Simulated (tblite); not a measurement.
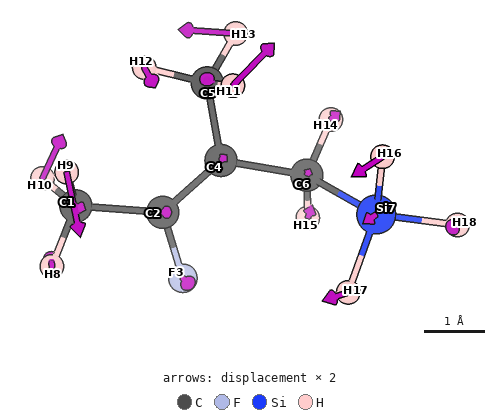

A relaxation of C5H11FSi. The starting structure is drawn; purple arrows show the displacements, 2 times their true length. The two geometries are superimposed by the best rigid fit.

A ball-and-stick model, seen at a tilt.

Theory: GFN2-xTB geometry optimisation, gas phase in tblite. 

> What happened in the run?

Over 168 geometry steps the energy falls by 3.36 kcal/mol. H11 moves most after the best rigid fit: 0.68 Å. Largest moves by element: H 0.68 Å, F 0.24 Å, C 0.19 Å, Si 0.16 Å. Among the contacts that change: C6–Si7 1.871 → 1.911 Å, Si7–H16 1.498 → 1.467 Å, Si7–H17 1.490 → 1.460 Å, C2–F3 1.341 → 1.369 Å. Bond angles that change, for instance: C4–C6–Si7 116.3° → 111.1°, C1–C2–F3 115.6° → 112.6°, C1–C2–C4 126.3° → 129.0°. Among other motions, groups turn about C1–C2 by about 40°, C4–C5 by about 25°.

The GFN2-xTB geometry optimisation behind this (18 atoms in its input) needed 1.8 s (wall time) on one thread of Arm Neoverse N1, with a peak memory of 0.18 GiB. The host was shared, so the time is rough.
